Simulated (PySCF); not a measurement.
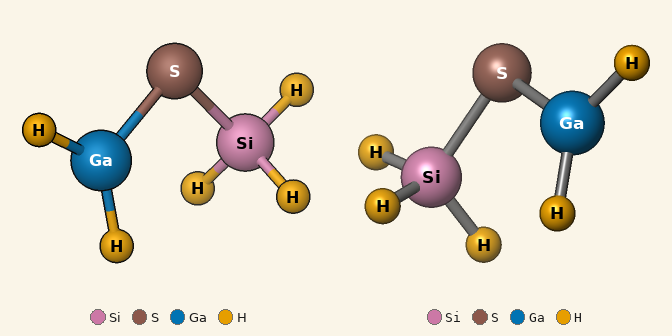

Two views of one molecule.

The geometry was computed by an optimisation with PBE0-D3(BJ)/def2-SVP. No frequency run is at hand to confirm it as a minimum.

Identify the structure.

The molecule is GaH₅SSi. Its SMILES string is `[SiH3][S][GaH2]`. Among its groups: Si–H bond. Coordination: 1 Si tetrahedral; 1 S bent; 1 Ga trigonal planar.

The PBE0-D3(BJ)/def2-SVP geometry optimisation behind this (8 atoms in its input) needed 13 s of wall time on one thread (processor not recorded).
